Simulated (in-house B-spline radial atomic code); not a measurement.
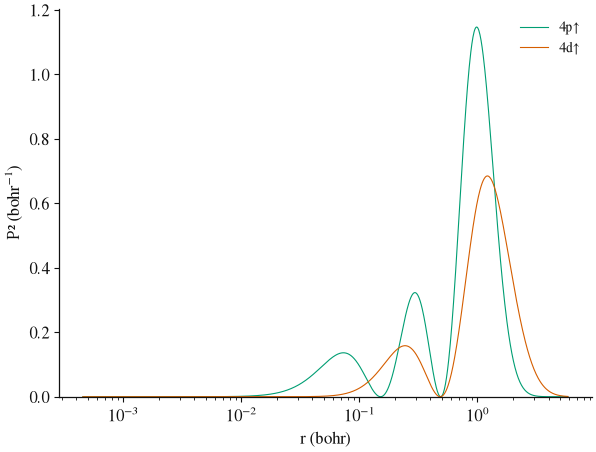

System: the ruthenium ion Ru⁺, configuration [Kr] 4d7 (high spin). Computed with an in-house B-spline radial code: scalar-relativistic (spin-free one-electron X2C) PBE, spin-polarised, spherical fractional occupations, Fermi nucleus, basis-set limit. Radial functions and radii carry no picture-change correction.

The plot shows the radial probability densities P² of 4d up and 4p up.

Describe it and give its main numbers.

Answer. 4p up: outer maximum at 0.985 bohr, ⟨r⟩ = 1.13 bohr, 2 nodes, eigenvalue −54.6 eV; 4d up: outer maximum at 1.22 bohr, ⟨r⟩ = 1.63 bohr, 1 node, eigenvalue −13.4 eV.

The run behind this took 0.34 s of wall time on one thread (processor not recorded).
